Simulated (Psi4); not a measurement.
**[C4H2]+ (SMILES C#C[C]=[CH+]): UCCSD/def2-SVPD**

Aim: the vertical doublet–quartet gap of [C4H2]+ at UCCSD/def2-SVPD, from 2 runs. 

The calculation is run with Psi4 1.11.

**1. The system as given**

[C4H2]+ has 6 atoms, charge +1, and is taken as a doublet. As SMILES, `C#C[C]=[CH+]`. Geometry: relaxed at GFN2-xTB.

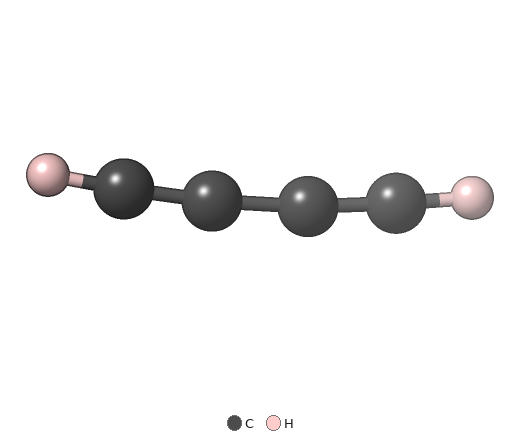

Viewed from a chosen angle; carbon dark grey, hydrogen pink.

**2. A single-point energy at UCCSD/def2-SVPD**

Input file c4h2.xyz:

```xyz
6
C4H2
C      1.819810    -0.389410    -0.346970
C      0.639370    -0.067610    -0.212330
C     -0.643770     0.212280     0.021650
C     -1.821170     0.395140     0.330330
H      2.840800    -0.682740    -0.418180
H     -2.835040     0.532340     0.625480
```

Input file run_ase.py:

```python
import numpy as np
from ase.calculators.psi4 import Psi4
from ase.io import read

atoms = read('c4h2.xyz')
calc = Psi4(atoms=atoms, method='ccsd', basis='def2-SVPD', memory='1600MB', num_threads=1, charge=1, multiplicity=2, label='calc', reference='uhf')
calc.psi4.set_options({'puream': True, 'e_convergence': 1e-09, 'd_convergence': 1e-08, 'scf_type': 'pk', 'num_frozen_docc': 4, 'maxiter': 200})
atoms.calc = calc

print(f'energy: {atoms.get_potential_energy():.6f} eV')
```

Run with:

```sh
python run_ase.py
```

calc.dat:

```text
[...]
  Running in c1 symmetry.
[...]
  Nuclear repulsion =   77.020939584956309
[...]
  Multiplicity = 2
[...]
  Nalpha       = 13
  Nbeta        = 12
[...]
    Number of basis functions: 96
[...]
   @UHF iter   1:  -152.01557453579971   -7.99141e-01   1.98683e-03 DIIS/ADIIS
[...]
   @UHF iter  60:  -152.05881138863015   -3.55840e-11   4.07501e-09 DIIS
[...]
   @S^2 Observed:                9.109243890E-01
[...]
    Orbital Energies [Eh]
    ---------------------
    Alpha Occupied:
       1A    -11.566423     2A    -11.566381     3A    -11.551336
       4A    -11.549919     5A     -1.362379     6A     -1.306549
       7A     -1.124525     8A     -0.987461     9A     -0.968505
      10A     -0.773521    11A     -0.754104    12A     -0.678623
      13A     -0.643928
    Alpha Virtual:
      14A     -0.166565    15A     -0.150406    16A     -0.069804
      17A     -0.040966    18A     -0.017737    19A      0.014556
      20A      0.032254    21A      0.043392    22A      0.093683
      23A      0.109335    24A      0.109467    25A      0.110996
[...]
  @UHF Final Energy:  -152.05881138863015
   => Energetics <=
    Nuclear Repulsion Energy =             77.0209395849563094
    One-Electron Energy =                -349.4080481207878393
    Two-Electron Energy =                 120.3282971472014111
    Total Energy =                       -152.0588113886301471
  UHF NO Occupations:
  HONO-2 :   11  A 1.9926438
  HONO-1 :   12  A 1.9311641
[...]
 Multipole Moments:
 ------------------------------------------------------------------------------------
     Multipole            Electronic (a.u.)      Nuclear  (a.u.)        Total (a.u.)
 ------------------------------------------------------------------------------------
 L = 1.  Multiply by 2.5417464519 to convert [e a0] to [Debye]
 Dipole X            :         -0.0047732            0.0077733            0.0030001
 Dipole Y            :          0.1248146           -0.2029699           -0.0781552
 Dipole Z            :         -0.1765707            0.2797673            0.1031966
 Magnitude           :                                                    0.1294866
[...]
      * MP2 total energy                      = -152.519280343678275
[...]
      * CCSD total energy                     = -152.553617160346676
```

On the terminal:

```text
energy: -4151.195366 eV
```

Run time: 71 s. Hardware: 1 thread of Intel Xeon 6975P-C (Granite Rapids), shared host; peak memory 0.98 GiB.

**3. The quartet, same level**

Input file job.in:

```
memory 1.6 GB

molecule geom {
  1 4
  C      1.819810    -0.389410    -0.346970
  C      0.639370    -0.067610    -0.212330
  C     -0.643770     0.212280     0.021650
  C     -1.821170     0.395140     0.330330
  H      2.840800    -0.682740    -0.418180
  H     -2.835040     0.532340     0.625480
  symmetry c1
}

set {
  basis           def2-SVPD
  reference       uhf
  puream          true
  e_convergence   1e-09
  d_convergence   1e-08
  scf_type        pk
  num_frozen_docc 4
  maxiter         200
}

e, wfn = energy("ccsd", return_wfn=True)
```

Run with:

```sh
psi4 job.in job.out -n 1
```

job.out:

```text
[...]
  Running in c1 symmetry.
[...]
  Nuclear repulsion =   77.020939584956309
[...]
  Multiplicity = 4
[...]
  Nalpha       = 14
  Nbeta        = 11
[...]
    Number of basis functions: 96
[...]
   @UHF iter   1:  -151.87531760629003   -6.58884e-01   2.17696e-03 DIIS/ADIIS
[...]
   @UHF iter  95:  -151.94276944147251   -2.23906e-10   1.89398e-09 DIIS
[...]
   @S^2 Observed:                3.940567299E+00
[...]
    Orbital Energies [Eh]
    ---------------------
    Alpha Occupied:
       1A    -11.562446     2A    -11.561994     3A    -11.558911
       4A    -11.557540     5A     -1.396635     6A     -1.351165
       7A     -1.139042     8A     -0.995049     9A     -0.972090
      10A     -0.841946    11A     -0.784122    12A     -0.755313
      13A     -0.700757    14A     -0.491490
    Alpha Virtual:
      15A     -0.169457    16A     -0.071207    17A     -0.042029
      18A     -0.018413    19A     -0.004116    20A      0.010953
      21A      0.031333    22A      0.090113    23A      0.103658
      24A      0.103784    25A      0.104792    26A      0.108917
[...]
  @UHF Final Energy:  -151.94276944147251
   => Energetics <=
    Nuclear Repulsion Energy =             77.0209395849563094
    One-Electron Energy =                -349.2093529731271246
    Two-Electron Energy =                 120.2456439466983227
    Total Energy =                       -151.9427694414725067
  UHF NO Occupations:
  HONO-2 :   12  A 1.0000000
  HONO-1 :   13  A 1.0000000
[...]
 Multipole Moments:
 ------------------------------------------------------------------------------------
     Multipole            Electronic (a.u.)      Nuclear  (a.u.)        Total (a.u.)
 ------------------------------------------------------------------------------------
 L = 1.  Multiply by 2.5417464519 to convert [e a0] to [Debye]
 Dipole X            :          0.0027860            0.0077733            0.0105593
 Dipole Y            :          0.1388008           -0.2029699           -0.0641691
 Dipole Z            :         -0.1645867            0.2797673            0.1151806
 Magnitude           :                                                    0.1322714
[...]
      * MP2 total energy                      = -152.371072151410544
[...]
      * CCSD total energy                     = -152.410353009287604
[...]
```

It took 91 s on 1 thread of Intel Xeon 6975P-C (Granite Rapids), shared host; peak memory 1 GiB.

**4. Outcome**

At UCCSD/def2-SVPD, 4 core orbitals frozen:

```
                                                           quantity          value
                                              doublet: total energy  -152.55362 Eh
doublet: HOMO energy (Hartree–Fock orbitals) (highest over α and β)      -16.74 eV
 doublet: LUMO energy (Hartree–Fock orbitals) (lowest over α and β)       -7.55 eV
               doublet: correlation energy (4 core orbitals frozen)     -494.8 mEh
                         doublet: ⟨S²⟩ of the reference determinant          0.911
                                             doublet: T1 diagnostic          0.044
                                              quartet: total energy  -152.41035 Eh
quartet: HOMO energy (Hartree–Fock orbitals) (highest over α and β)      -13.37 eV
 quartet: LUMO energy (Hartree–Fock orbitals) (lowest over α and β)       -7.48 eV
               quartet: correlation energy (4 core orbitals frozen)     -467.6 mEh
                         quartet: ⟨S²⟩ of the reference determinant          3.941
                                             quartet: T1 diagnostic          0.049
                   vertical energy of the quartet above the doublet       3.898 eV
```

**Reading.** At this shape the quartet lies 3.90 eV (376 kJ/mol) above the doublet. ⟨S²⟩ (doublet) is 0.91 where a pure doublet has 0.75: the reference is spin-contaminated. ⟨S²⟩ (quartet) is 3.94 where a pure quartet has 3.75: the reference is spin-contaminated. The T1 diagnostic (quartet) of 0.049 is above the customary mark for such species, so a single reference may not serve.
